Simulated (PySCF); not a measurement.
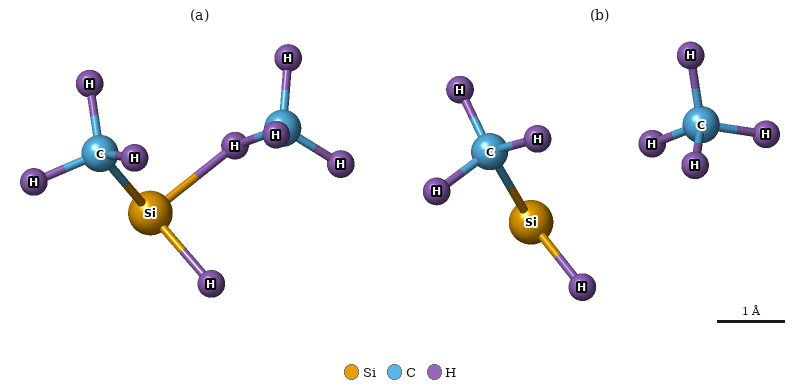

The structure of C₂H₈Si (started from a transition state, displaced along its imaginary mode) before (left) and after (right) a relaxation, at one scale.

Style: ball-and-stick. Shown at a tilt.

These are results of RKS PBE0-D4/def2-TZVP, density fitting in PySCF 2.14.0, not measurements. 

Q: Summarise the run.

A: The atom that moves furthest after the best rigid fit is an H atom (0.63 Å). By element the largest moves are H 0.63 Å, Si 0.33 Å, C 0.29 Å. Some distances before and after: C–Si 2.407 → 2.981 Å, H–Si 1.699 → 2.248 Å, H–Si 1.561 → 1.528 Å, C–Si 1.927 → 1.898 Å. Bonds break, among them: H–Si (1.70 → 2.25 Å). Among the angles between lasting bonds that change: H–C–H 130.0° → 111.5°, H–C–H 97.4° → 108.1°, H–Si–C 102.8° → 95.5°. Groups turn about C–Si by about 20°. The energy falls by 9.62 kcal/mol in 27 geometry steps.

A run of the PBE0-D4/def2-TZVP calculation behind this (11 atoms in its input) needed 3.7 min of wall time on 4 threads of Arm Neoverse V2. The host was shared with other jobs.
